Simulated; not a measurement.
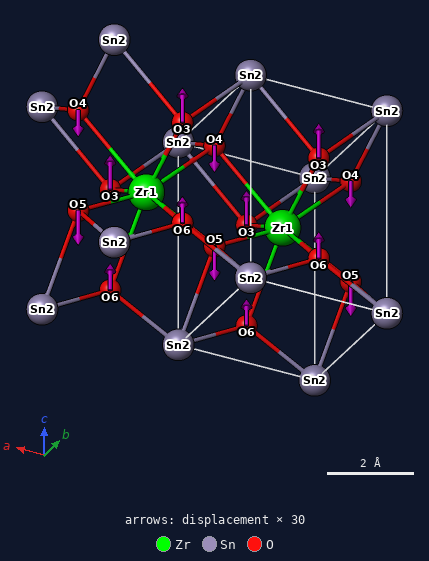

This is a relaxation of a crystal of ZrSnO$_{4}$ (built on the tetragonal host type). The starting structure is drawn; purple arrows show the displacements (the part carried along by the change of the cell is left out), magnified 30 times.

The picture is a ball-and-stick view of the cell of the calculation, repeated 2 × 1 × 1 with one cell outlined, seen from a free direction.

These are results of an electronic-structure code, DFT, PBEsol, plane waves, PAW, not measurements. Settings: plane-wave cutoff 420 eV; k-point mesh 6 × 6 × 4; occupations fermi dirac; smearing width 0.02 eV; no spin polarisation; cell and atoms relaxed; force threshold 0.005 eV/Å.

Question: What happened in the run?

Answer: After 5 accepted moves (8 points after the start) the energy has fallen by 9.4 meV per atom. Largest force component: 0.054 eV/Å at the start, 0.00038 eV/Å at the end. The pressure goes from −6.45 to −0.01 GPa. The line search rejected the trial step at point 4 of the run, counted from 0. The SCF was repeated twice at an unchanged geometry on a basis and grid sized afresh for the cell, which shifted the energy by 1.9 meV per atom at most. The largest moves relative to the cell, 0.032 Å, are those of O3 and O5. O5 goes along −c. Zr and Sn stay in place. The drawn cell changes as follows: a = b 3.609 → 3.573 Å (−1.0 %), c 5.443 → 5.334 Å (−2.0 %); the volume changes by −4.0 %. Among the contacts that change: Sn2–O3 2.514 → 2.454 Å, Zr1–O4 2.498 → 2.444 Å, Sn2–O4 2.060 → 2.047 Å, Zr1–O3 2.050 → 2.040 Å. The space group stays P-4m2 (No. 115).

The PBEsol relaxation behind this (6 atoms in its input) took 16 s of wall time on 4 threads of Arm Neoverse V1, with a peak memory of 0.41 GiB. The command was `dft run input.yaml --threads 4 --pin off --max-ram 6451MiB --backend cpu --events-out ev --progress --plain --runs-dir out`. The machine was shared, and the program was a development build.
